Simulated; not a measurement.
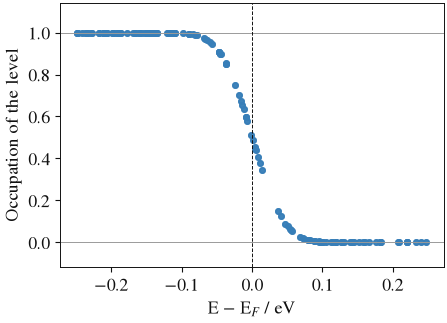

Occupations of the one-electron levels of the k mesh against their energy, from a run on YbSi2, space group I4/mmm (No. 139), 3 atoms in the cell, with the program.

Question: Name the smearing function and its width.

Answer: Gaussian smearing with a width of 0.05 eV. The occupations stay between 0 and 1 and die off fast, as an error function; the slope at the Fermi level is 1/(√π × width).

The run behind this (3 atoms in its input) took 44 s (wall time) on 2 threads of Arm Neoverse V2, with a peak memory of 0.71 GiB. The host was shared with other jobs. The program was a development build.
